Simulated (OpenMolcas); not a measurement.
**Single-point calculation, with input and output: AgF (part 1 of 2)**

The run: single-point calculation of AgF. Method and program: CASPT2/ANO-RCC-VDZP, DKH2 (OpenMolcas 26.06).

The geometry comes from this level: PBE0-D4/def2-TZVP.

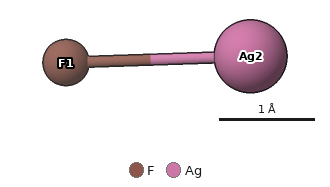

*The structure (ball-and-stick view, seen at a tilt; atoms are numbered from 1 in the order of the input). Sticks mark near contacts.*

Bond lengths as drawn: Ag–F 1.99 Å.

## Input file
```
&GATEWAY
 Coord=geom.xyz
 Basis=ANO-RCC-VDZP
 Group=NoSym
 RICD

&SEWARD

&RASSCF
 FileOrb=$CurrDir/step2.RasOrb
 Spin=1
 Nactel=10 0 0
 Inactive=23
 Ras2=9
 OrbListing=Nothing
 OrbAppear=Compact

&CASPT2
 Imaginary=0.2
```

## File geom.xyz
```
2

F      0.860000    -0.334300     0.425600
Ag    -0.830500     0.274100    -0.421500
```

Run on 1 thread of Arm Neoverse V2, 24 GiB of memory available, shared host.

Launch command:
```bash
export MOLCAS_MEM=1860
pymolcas step3.inp > step3.log
```

## Output
```
--- Start Module: gateway ---

                                              &GATEWAY

                       available to each process: 1.9 GB of memory, 1 thread

++    Symmetry information:
      ---------------------

                    Character Table for C1

                             E
                    a        1  x, y, xy, Rz, z, xz, Ry, yz, Rx, I
--

++    Basis set information:
      ----------------------

      Basis set label: F.ANO-RCC...3S2P1D.

      Electronic valence basis set:
      ------------------
      Associated Effective Charge   9.000000 au
      Associated Actual Charge      9.000000 au
      Nuclear Model: Point charge

      Shell  nPrim  nBasis  Cartesian Spherical Contaminant
         s      14       3        X
         p       9       2        X
         d       4       1                 X

      Basis set label: AG.ANO-RCC...6S5P3D1F.

      Electronic valence basis set:
      ------------------
      Associated Effective Charge  47.000000 au
      Associated Actual Charge     47.000000 au
      Nuclear Model: Point charge

      Shell  nPrim  nBasis  Cartesian Spherical Contaminant
         s      21       6        X
         p      18       5        X
         d      13       3                 X
         f       6       1                 X
--

++    Molecular structure info:
      -------------------------

                    ************************************************
                    **** Cartesian Coordinates / bohr, angstrom ****
                    ************************************************

     Center  Label                x              y              z                     x              y              z
        1      F1               1.625164      -0.631735       0.804267              0.860000      -0.334300       0.425600
        2      AG2             -1.569418       0.517974      -0.796520             -0.830500       0.274100      -0.421500
--

            Nuclear Potential Energy            112.69104816 au

--- Stop Module: gateway /rc=_RC_ALL_IS_WELL_ ---
--- Module gateway spent 4 seconds ---

--- Start Module: seward ---

                                              &SEWARD

                       available to each process: 1.9 GB of memory, 1 thread

               SEWARD will generate:
                  Multipole Moment integrals up to order  2
                  Kinetic Energy integrals
                  Nuclear Attraction integrals (point charge)
                  One-Electron Hamiltonian integrals
                  Velocity integrals
                  Relativistic Douglas-Kroll-Hess integrals:
                    - Parametrization         : EXP
                    - DKH order of Hamiltonian: 2
                    - DKH order of Properties : 0
                         - multipole moment operators
                         - electric potential operators
                         - contact operators
                  Orbital angular momentum around ( -1.0874   0.3445  -0.5550 )
                  Velocity quadrupole around ( -1.0874   0.3445  -0.5550 )
                  Atomic mean-field integrals
                  RI decomposed two-electron repulsion integrals stored Cholesky style
                   - acCD auxiliary basis
                   - CD Threshold:   1.00E-04

                   Integrals are discarded if absolute value <: 1.00E-14
                   Integral cutoff threshold is set to       <: 1.00E-16

            Nuclear Potential Energy            112.69104816 au

      Basis set specifications :
      Symmetry species         a
      Basis functions           57

--- Stop Module: seward /rc=_RC_ALL_IS_WELL_ ---
--- Module seward spent 1 second ---

--- Start Module: rasscf ---

                                              &RASSCF

                       available to each process: 1.9 GB of memory, 1 thread

      Header of the ONEINT file:
      --------------------------

      OrdInt status: non-squared

      Cartesian coordinates in angstrom:
      -----------------------------------------------------
      No.  Label        X            Y            Z
      -----------------------------------------------------
       1   F1         0.86000000  -0.33430000   0.42560000
       2   AG2       -0.83050000   0.27410000  -0.42150000
      -----------------------------------------------------
      Nuclear repulsion energy =  112.69104816

++    Wave function specifications:
      -----------------------------

      Number of closed shell electrons          46
      Number of electrons in active shells      10
      Max number of holes in RAS1 space          0
      Max nr of electrons in RAS3 space          0
      Number of inactive orbitals               23
      Number of active orbitals                  9
      Number of secondary orbitals              25
      Spin quantum number                      0.0
      State symmetry                             1
--

++    Orbital specifications:
      -----------------------

      Symmetry species                           1
                                                 a
      Frozen orbitals                            0
      Inactive orbitals                         23
      Active orbitals                            9
      RAS1 orbitals                              0
      RAS2 orbitals                              9
      RAS3 orbitals                              0
      Secondary orbitals                        25
      Deleted orbitals                           0
      Number of basis functions                 57
--

++    CI expansion specifications:
      ----------------------------

      Number of CSFs                          5292
      Number of spin combinations             8001
      Number of determinants                 15876
      Number of root(s) required                 1
      Root chosen for geometry opt.              1
      CI root used                               1

      highest root included in the CI            1
      max. size of the explicit Hamiltonian    200
--

++    Optimization specifications:
      ----------------------------

      RASSCF algorithm: LK RI/DF
      Maximum number of macro iterations       200
      Maximum number of SX iterations          100
      Threshold for RASSCF energy            1.000E-08
      Threshold for max MO rotation          1.000E-01
      Threshold for max BLB element          1.000E-04
      Level shift parameter                  5.000E-01
      Make Quasi-Newton update
--

      The MO-coefficients are taken from the file:
      step2.RasOrb
      Title: RASSCF average (pseudo-natural) orbitals

      Total molecular charge    0.00

      ************************************************************************************************************************
      *                                            Wave function control section                                             *
      ************************************************************************************************************************

                                         RASSCF iterations: Energy and convergence statistics
                                         ----------------------------------------------------

          iter iter root      energy       change     param      element    value   shift minimum  type update hh:mm:ss
 Nr of preliminary CI iterations:   4
      Total energies have been shifted. Add                -5000.00 au
        1   1    6    1  -411.58080389    0.00E+00   2.62E-04   28  37 1 -1.37E-04*  0.00   0.00    SX    NO    0:00:00
        2   1    5    1  -411.58080394   -4.99E-08*  1.31E-04   28  37 1 -3.27E-05   0.00   0.00    SX    NO    0:00:00
        3   2    5    1  -411.58080842   -4.48E-06*  1.37E-04   28  37 1  5.61E-05   0.00   0.00    SX    NO    0:00:00
        4   4    6    1  -411.58080900   -5.73E-07*  1.26E-04   28  37 1  5.12E-05   0.00   0.00    SX    NO    0:00:00
        5   2    5    1  -411.58080901   -1.04E-08*  1.22E-04   28  37 1  2.07E-05   0.00   1.53    QN   YES    0:00:00
        6   2    4    1  -411.58080901   -3.14E-09   2.09E-05   24  52 1 -5.08E-06   0.00   1.04    QN   YES    0:00:00
      Convergence after  6 iterations
        7   1    4    1  -411.58080901   -1.14E-10   2.09E-05   19  42 1  1.84E-06   0.00   1.04    QN   YES    0:00:00

      ************************************************************************************************************************
                                                      Wave function printout:
                       occupation of active orbitals, and spin coupling of open shells (u,d: Spin up or down)
      ************************************************************************************************************************

      Note: transformation to natural orbitals
      has been made, which may change the order of the CSFs.

      printout of CI-coefficients larger than  0.05 for root  1
      energy=   -5411.580809
      conf/sym  111111111     Coeff  Weight
             1  222220000   0.97709 0.95471
             3  222202000  -0.07471 0.00558
            19  222udud00   0.06026 0.00363
            20  222uudd00   0.05982 0.00358
            65  22u2du0d0  -0.06026 0.00363
            66  22u2ud0d0  -0.05982 0.00358
           179  222020200  -0.06102 0.00372
           234  22ud20ud0   0.05503 0.00303
           390  220220020  -0.06102 0.00372
           682  22uu20dd0   0.05586 0.00312

      Natural orbitals and occupation numbers for root  1
      sym 1:   1.989715   1.999977   1.973821   1.973821   1.969051   0.030978   0.025770   0.025770   0.011097

      ************************************************************************************************************************
      *                                                    Final results                                                     *
      ************************************************************************************************************************

++    Final optimization conditions:
      ------------------------------

      Average CI energy                           -5411.58080901
      RASSCF energy for state  1                  -5411.58080901
      Super-CI energy                                -0.00000000
      RASSCF energy change                            0.00000000
      Max change in MO coefficients               3.344E-05
      Max non-diagonal density matrix element     2.089E-05
      Maximum BLB matrix element                  1.839E-06
      (orbital pair  19,  42 in symmetry   1)
      Norm of electronic gradient            6.968E-06
--

      Final state energy(ies):
      ------------------------
```

The OpenMolcas run behind this (2 atoms in its input) needed 11 s (wall time) on one thread of Arm Neoverse V2. The machine was shared with other jobs, which can slow a run.
